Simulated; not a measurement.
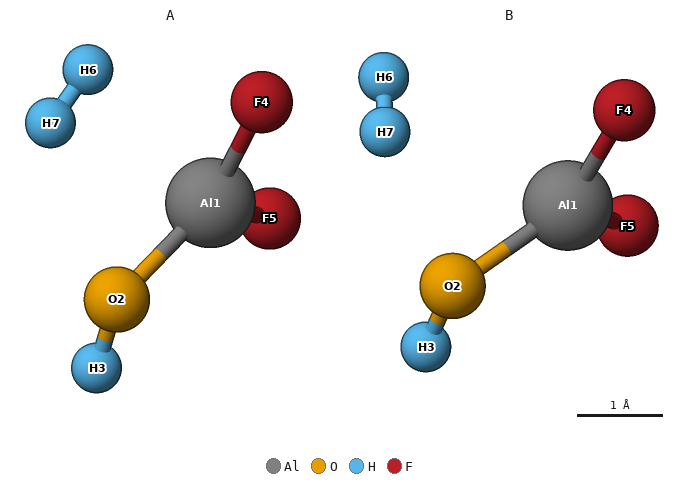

Two geometries of AlH$_{3}$OF$_{2}$, drawn at one scale. One is the start of a relaxation, the other its converged end. A ball-and-stick model, seen face on.

Method: RKS PBE-D4/def2-SVP. Settings: no spin polarisation; force threshold 0.03 eV/Å; at most 50 steps.

**Which geometry has the lower energy?**

Structure A is the relaxed one. The run was meant to prepare an end point of a later path (reaction) calculation, from a guessed geometry; whether the relaxed structure still is that end point isn't judged here. The largest move after the best rigid fit is that of H6, 0.53 Å. By element the largest moves are H 0.53 Å, F 0.30 Å, Al 0.22 Å, O 0.17 Å. Near-neighbour distances that change, for instance: Al1–H6 2.755 → 2.223 Å, Al1–H7 2.364 → 2.166 Å, H6–H7 0.727 → 0.778 Å, Al1–O2 1.748 → 1.707 Å. Among the angles between lasting bonds that change: Al1–O2–H3 117.7° → 122.2°. After 11 geometry steps the energy has fallen by 3.65 kcal/mol. Largest force component: 1.5 eV/Å at the start, 0.03 eV/Å at the end.

Limits of the set-up: the start holds two separate molecules, 2.2 Å apart at their closest, whose relative position is a soft coordinate.

The PBE-D4/def2-SVP relaxation behind this (7 atoms in its input) took 25 s of wall time on one thread of Arm Neoverse V1, with a peak memory of 0.13 GiB. The command was `dft run input.yaml --threads 1 --pin off --max-ram 2048MiB --backend cpu --events-out ev --progress --plain --runs-dir out`. The host was shared, so the time is rough. The program was a development build.
